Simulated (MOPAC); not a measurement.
**Run report: C4H8B2, property calculation**

- system: C4H8B2, SMILES BCBCC#C
- method: PM7, closed shell, dispersion built in, COSMO solvent ethanol (MOPAC 23.2.5)

The atoms were displaced at random from an optimised geometry.

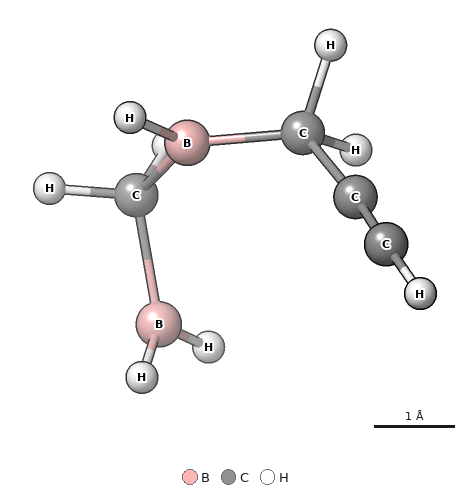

*The structure as given in the input (ball-and-stick view, seen at a tilt).*

Bond lengths as drawn: B–C 1.48 to 1.66 Å, B–H 1.05 to 1.22 Å, C–C 1.20 to 1.50 Å and C–H 1.04 to 1.27 Å.

## Input (run.mop)
```
PM7 PRTINT 1SCF BONDS EPS=24.9 AUX(PRECISION=6) THREADS=1
C4H8B2, PM7

B      0.294171    -1.822005     1.227345
C      1.168641    -0.410172     1.211764
B      0.893699     0.519392    -0.021592
C     -0.396257     1.191918    -0.292559
C     -1.242780     0.758640    -1.452587
C     -1.761781     0.411884    -2.478518
H      0.298596    -2.466112     0.305703
H     -0.442926    -1.902883     1.975905
H      0.970568     0.259703     2.127234
H      2.217807    -0.736252     1.192222
H      1.738262     0.603211    -0.900343
H     -1.160289     1.175716     0.715830
H     -0.307922     2.351870    -0.299925
H     -2.347799     0.042143    -3.256800
```

Run as:
```bash
mopac run.mop
```

## Output
```
MOPAC v23.2.5
PM7 CALCULATION RESULTS

 *  PM7        - The PM7 Hamiltonian to be used
 *  EPS=24.9   - USE COSMO IMPLICIT SOLVATION MODEL
 *  1SCF       - DO 1 SCF AND THEN STOP
 *  THREADS=1  - MULTI-THREADING NOT USED
 *  PRTINT     - INTERATOMIC DISTANCES TO BE PRINTED
 *  AUX        - OUTPUT AUXILIARY INFORMATION
 *  BONDS      - FINAL BOND-ORDER MATRIX TO BE PRINTED
PM7 PRTINT 1SCF BONDS EPS=24.9 AUX(PRECISION=6) THREADS=1
 C4H8B2, PM7

   ATOM   CHEMICAL          X               Y               Z
  NUMBER   SYMBOL      (ANGSTROMS)     (ANGSTROMS)     (ANGSTROMS)

     1       B          0.29417100  *  -1.82200500  *   1.22734500  *
     2       C          1.16864100  *  -0.41017200  *   1.21176400  *
     3       B          0.89369900  *   0.51939200  *  -0.02159200  *
     4       C         -0.39625700  *   1.19191800  *  -0.29255900  *
     5       C         -1.24278000  *   0.75864000  *  -1.45258700  *
     6       C         -1.76178100  *   0.41188400  *  -2.47851800  *
     7       H          0.29859600  *  -2.46611200  *   0.30570300  *
     8       H         -0.44292600  *  -1.90288300  *   1.97590500  *
     9       H          0.97056800  *   0.25970300  *   2.12723400  *
    10       H          2.21780700  *  -0.73625200  *   1.19222200  *
    11       H          1.73826200  *   0.60321100  *  -0.90034300  *
    12       H         -1.16028900  *   1.17571600  *   0.71583000  *
    13       H         -0.30792200  *   2.35187000  *  -0.29992500  *
    14       H         -2.34779900  *   0.04214300  *  -3.25680000  *

          CARTESIAN COORDINATES

    NO.       ATOM           X           Y           Z

     1         B          0.2942     -1.8220      1.2273
     2         C          1.1686     -0.4102      1.2118
     3         B          0.8937      0.5194     -0.0216
     4         C         -0.3963      1.1919     -0.2926
     5         C         -1.2428      0.7586     -1.4526
     6         C         -1.7618      0.4119     -2.4785
     7         H          0.2986     -2.4661      0.3057
     8         H         -0.4429     -1.9029      1.9759
     9         H          0.9706      0.2597      2.1272
    10         H          2.2178     -0.7363      1.1922
    11         H          1.7383      0.6032     -0.9003
    12         H         -1.1603      1.1757      0.7158
    13         H         -0.3079      2.3519     -0.2999
    14         H         -2.3478      0.0421     -3.2568

           Empirical Formula: C4 H8 B2  =    14 atoms

      MOLECULAR POINT GROUP   :   C1

      RHF CALCULATION, NO. OF DOUBLY OCCUPIED LEVELS = 15

            INTERATOMIC DISTANCES

                  B  1       C  2       B  3       C  4       C  5       C  6
 ------------------------------------------------------------------------------
     B    1   0.000000
     C    2   1.660787   0.000000
     B    3   2.720555   1.568709   0.000000
     C    4   3.445364   2.697885   1.479764   0.000000
     C    5   4.025417   3.778867   2.582543   1.499999   0.000000
     C    6   4.790680   4.783443   3.619339   2.692866   1.200890   0.000000
     H    7   1.124419   2.409318   3.061781   3.771196   3.983271   4.503321
     H    8   1.053658   2.325779   3.412327   3.837434   4.413392   5.190319
     H    9   2.366605   1.151543   2.165826   2.931319   4.238274   5.357410
     H   10   2.209178   1.098845   2.191631   3.571519   4.604930   5.534408
     H   11   3.534703   2.410894   1.221686   2.296116   3.035744   3.844157
     H   12   3.370969   2.860928   2.278907   1.265249   2.209703   3.339025
     H   13   4.485120   3.477689   2.208922   1.163334   2.177377   3.259374
     H   14   5.528346   5.704209   4.604525   3.730580   2.233746   1.042040

                  H  7       H  8       H  9       H 10       H 11       H 12
 ------------------------------------------------------------------------------
     H    7   0.000000
     H    8   1.912239   0.000000
     H    9   3.346579   2.587981   0.000000
     H   10   2.731612   3.009101   1.849805   0.000000
     H   11   3.598323   4.394416   3.142224   2.530406   0.000000
     H   12   3.944548   3.402965   2.715086   3.910768   3.367696   0.000000
     H   13   4.893629   4.827064   3.450044   4.259379   2.757749   1.772463
     H   14   5.097664   5.898548   6.328247   6.422184   4.750114   4.298483

                  H 13       H 14
 ------------------------------
     H   13   0.000000
     H   14   4.270720   0.000000

 -------------------------------------------------------------------------------
 PM7 PRTINT 1SCF BONDS EPS=24.9 AUX(PRECISION=6) THREADS=1
 C4H8B2, PM7

     1SCF WAS SPECIFIED, SO BFGS WAS NOT USED
     SCF FIELD WAS ACHIEVED

                              PM7 CALCULATION

          FINAL HEAT OF FORMATION =         85.76376 KCAL/MOL =     358.83557 KJ/MOL
          VAN DER WAALS AREA      =        147.55 SQUARE ANGSTROMS

          DIELECTRIC ENERGY       =         -0.14887 EV
          COSMO AREA              =        147.55 SQUARE ANGSTROMS
          COSMO VOLUME            =        138.53 CUBIC ANGSTROMS

          IONIZATION POTENTIAL    =         10.147511 EV
          HOMO LUMO ENERGIES (EV) =        -10.148 -0.546
          NO. OF FILLED LEVELS    =         15
          MOLECULAR WEIGHT        =         77.7272         POINT GROUP:  C1

          MOLECULAR DIMENSIONS (Angstroms)

            Atom       Atom       Distance
            H    14    H    10     6.42218
            H    13    H     7     4.67860
            H     8    H    11     3.57676

          SCF CALCULATIONS        =          2

          WALL-CLOCK TIME         =      0.020 SECONDS
          COMPUTATION TIME        =      0.018 SECONDS

   ATOM   CHEMICAL          X               Y               Z
  NUMBER   SYMBOL      (ANGSTROMS)     (ANGSTROMS)     (ANGSTROMS)

     1       B          0.29417100  *  -1.82200500  *   1.22734500  *
     2       C          1.16864100  *  -0.41017200  *   1.21176400  *
     3       B          0.89369900  *   0.51939200  *  -0.02159200  *
     4       C         -0.39625700  *   1.19191800  *  -0.29255900  *
     5       C         -1.24278000  *   0.75864000  *  -1.45258700  *
     6       C         -1.76178100  *   0.41188400  *  -2.47851800  *
     7       H          0.29859600  *  -2.46611200  *   0.30570300  *
     8       H         -0.44292600  *  -1.90288300  *   1.97590500  *
     9       H          0.97056800  *   0.25970300  *   2.12723400  *
    10       H          2.21780700  *  -0.73625200  *   1.19222200  *
    11       H          1.73826200  *   0.60321100  *  -0.90034300  *
    12       H         -1.16028900  *   1.17571600  *   0.71583000  *
    13       H         -0.30792200  *   2.35187000  *  -0.29992500  *
    14       H         -2.34779900  *   0.04214300  *  -3.25680000  *

                             CARTESIAN COORDINATES

   1    B        0.294171000    -1.822005000     1.227345000
   2    C        1.168641000    -0.410172000     1.211764000
   3    B        0.893699000     0.519392000    -0.021592000
   4    C       -0.396257000     1.191918000    -0.292559000
   5    C       -1.242780000     0.758640000    -1.452587000
   6    C       -1.761781000     0.411884000    -2.478518000
   7    H        0.298596000    -2.466112000     0.305703000
   8    H       -0.442926000    -1.902883000     1.975905000
   9    H        0.970568000     0.259703000     2.127234000
  10    H        2.217807000    -0.736252000     1.192222000
  11    H        1.738262000     0.603211000    -0.900343000
  12    H       -1.160289000     1.175716000     0.715830000
  13    H       -0.307922000     2.351870000    -0.299925000
  14    H       -2.347799000     0.042143000    -3.256800000

            INTERATOMIC DISTANCES

                  B  1       C  2       B  3       C  4       C  5       C  6
 ------------------------------------------------------------------------------
     B    1   0.000000
     C    2   1.660787   0.000000
     B    3   2.720555   1.568709   0.000000
     C    4   3.445364   2.697885   1.479764   0.000000
     C    5   4.025417   3.778867   2.582543   1.499999   0.000000
     C    6   4.790680   4.783443   3.619339   2.692866   1.200890   0.000000
     H    7   1.124419   2.409318   3.061781   3.771196   3.983271   4.503321
     H    8   1.053658   2.325779   3.412327   3.837434   4.413392   5.190319
     H    9   2.366605   1.151543   2.165826   2.931319   4.238274   5.357410
     H   10   2.209178   1.098845   2.191631   3.571519   4.604930   5.534408
     H   11   3.534703   2.410894   1.221686   2.296116   3.035744   3.844157
     H   12   3.370969   2.860928   2.278907   1.265249   2.209703   3.339025
     H   13   4.485120   3.477689   2.208922   1.163334   2.177377   3.259374
     H   14   5.528346   5.704209   4.604525   3.730580   2.233746   1.042040

                  H  7       H  8       H  9       H 10       H 11       H 12
 ------------------------------------------------------------------------------
     H    7   0.000000
     H    8   1.912239   0.000000
     H    9   3.346579   2.587981   0.000000
     H   10   2.731612   3.009101   1.849805   0.000000
     H   11   3.598323   4.394416   3.142224   2.530406   0.000000
     H   12   3.944548   3.402965   2.715086   3.910768   3.367696   0.000000
     H   13   4.893629   4.827064   3.450044   4.259379   2.757749   1.772463
     H   14   5.097664   5.898548   6.328247   6.422184   4.750114   4.298483

                  H 13       H 14
 ------------------------------
     H   13   0.000000
     H   14   4.270720   0.000000

           Empirical Formula: C4 H8 B2  =    14 atoms

      MOLECULAR POINT GROUP   :   C1

                  EIGENVALUES
 -26.67797 -24.18642 -23.04804 -17.90357 -15.90543 -15.18135 -14.71551 -14.39787
 -13.72534 -12.16691 -12.07457 -11.52495 -10.96862 -10.65269 -10.14751  -0.54626
  -0.27693   1.55090   1.61414   2.72987   3.12986   3.47914   4.14112   4.37732
   4.69960   5.68815   5.85619   6.11436   6.36487   6.60381   6.85666   6.98475

              NET ATOMIC CHARGES AND DIPOLE CONTRIBUTIONS

  ATOM NO.   TYPE          CHARGE      No. of ELECS.   s-Pop       p-Pop
    1          B           0.064472        2.9355     0.78410     2.15143
    2          C          -0.533105        4.5331     1.07979     3.45331
    3          B           0.115956        2.8840     0.74951     2.13454
    4          C          -0.397529        4.3975     1.06199     3.33554
    5          C          -0.004399        4.0044     1.12389     2.88051
    6          C          -0.308492        4.3085     1.13772     3.17077
    7          H           0.035120        0.9649     0.96488
    8          H           0.030029        0.9700     0.96997
    9          H           0.168778        0.8312     0.83122
   10          H           0.158552        0.8414     0.84145
   11          H           0.077208        0.9228     0.92279
   12          H           0.196561        0.8034     0.80344
   13          H           0.199838        0.8002     0.80016
   14          H           0.197012        0.8030     0.80299
 DIPOLE           X         Y         Z       TOTAL
 POINT-CHG.     0.484     0.464     1.468     1.614
 HYBRID         0.156     0.420     0.562     0.719
 SUM            0.640     0.884     2.030     2.305

          ATOMIC ORBITAL ELECTRON POPULATIONS

     Atom    s        px        py        pz
    1  B   0.78410   0.53819   0.72794   0.88529
    2  C   1.07979   1.16488   1.12065   1.16778
    3  B   0.74951   0.91271   0.40749   0.81433
    4  C   1.06199   1.11597   1.15385   1.06572
    5  C   1.12389   0.96466   0.96360   0.95224
    6  C   1.13772   1.06851   1.06256   1.03970
    7  H   0.96488
    8  H   0.96997
    9  H   0.83122
   10  H   0.84145
   11  H   0.92279
   12  H   0.80344
   13  H   0.80016
   14  H   0.80299

          BONDING CONTRIBUTION OF EACH M.O.

  1.9213  2.0548  2.0595  1.9573  2.1108  1.9896  2.0554  1.9960  1.9188  1.9413
  1.9546  1.9667  1.9392  1.9500  1.9190 -0.3637 -0.2418 -1.9918 -2.0058 -1.9781
 -2.0058 -2.0367 -1.9576 -2.0802 -1.9478 -1.8786 -1.9389 -1.8019 -1.9143 -1.8251
 -1.8302 -1.9363

            (VALENCIES)   BOND ORDERS

     1  B     (3.019)     2  C 0.981     7  H 0.978     8  H 0.978     3  B 0.055    10  H 0.022

     2  C     (3.923)     3  B 1.022     1  B 0.981    10  H 0.945     9  H 0.940

     3  B     (3.143)     2  C 1.022     4  C 1.004    11  H 0.970     1  B 0.055    13  H 0.025     9  H 0.025
                          5  C 0.021     6  C 0.015

     4  C     (3.908)     5  C 1.018     3  B 1.004    12  H 0.929    13  H 0.909     6  C 0.024

     5  C     (3.976)     6  C 2.923     4  C 1.018     3  B 0.021

     6  C     (3.945)     5  C 2.923    14  H 0.953     4  C 0.024    12  H 0.016     3  B 0.015    13  H 0.014

     7  H     (0.999)     1  B 0.978     8  H 0.012

     8  H     (0.999)     1  B 0.978     7  H 0.012

     9  H     (0.972)     2  C 0.940     3  B 0.025

    10  H     (0.975)     2  C 0.945     1  B 0.022

    11  H     (0.994)     3  B 0.970

    12  H     (0.961)     4  C 0.929     6  C 0.016

    13  H     (0.960)     4  C 0.909     3  B 0.025     6  C 0.014

    14  H     (0.961)     6  C 0.953

 *                    *
 * JOB ENDED NORMALLY *
 *                    *

 TOTAL JOB TIME:             0.03 SECONDS

 == MOPAC DONE ==
```

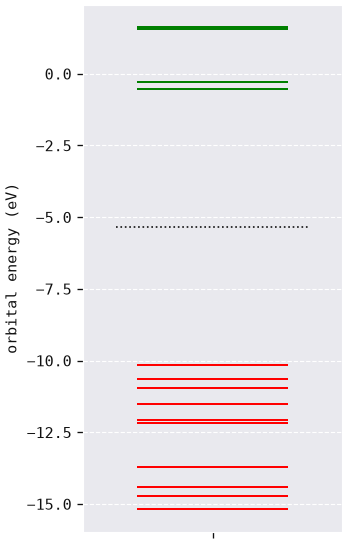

*Orbital energies near the frontier; the dotted line parts filled from empty levels, and levels within 0.02 eV of each other stand side by side.*

Highest filled −10.15 eV, lowest empty −0.55 eV, 9.60 eV apart.

## Results in brief

- outcome: converged
- heat of formation: 85.76 kcal/mol
- basis functions: 32
- HOMO: −10.15 eV
- LUMO: −0.55 eV
- dipole moment: 2.30 D
- hardware: 1 thread of Arm Neoverse N1, 98 GiB of memory available, shared host
- peak memory: 0.07 GiB

## Remarks

MOPAC's energies along a path are heats of formation.
